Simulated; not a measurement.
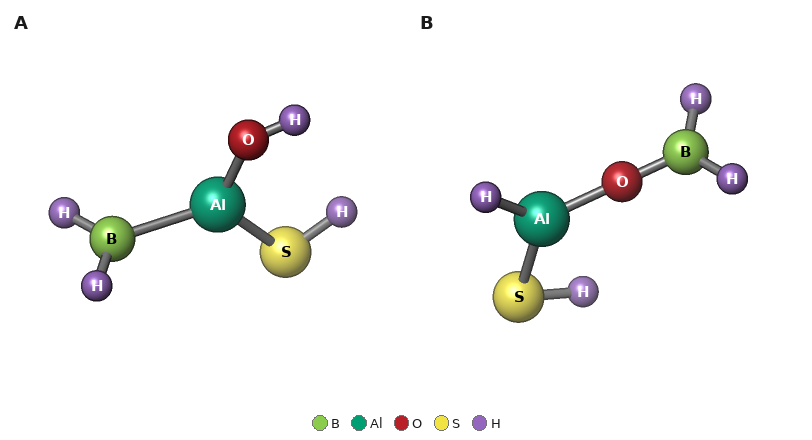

2 stationary structures of one formula. Geometries: PBE0-D4/def2-TZVP. Electronic energies: RHF-CCSD(T) (frozen core)/def2-TZVPP, without zero-point energy. No frequency run is at hand to confirm each as a minimum. Each is one conformer, not always the lowest.

**Rank them by energy, lowest first.**

B is lowest (Cs); A lies 1.760 eV above it (Cs).

Of two timed runs behind this (CCSD(T)/def2-TZVPP; inputs of 8 atoms), the shorter took 75 s of wall time and the longer 76 s, on 2 threads of Arm Neoverse V1. The hosts were shared, so the times are rough. The program was a development build.
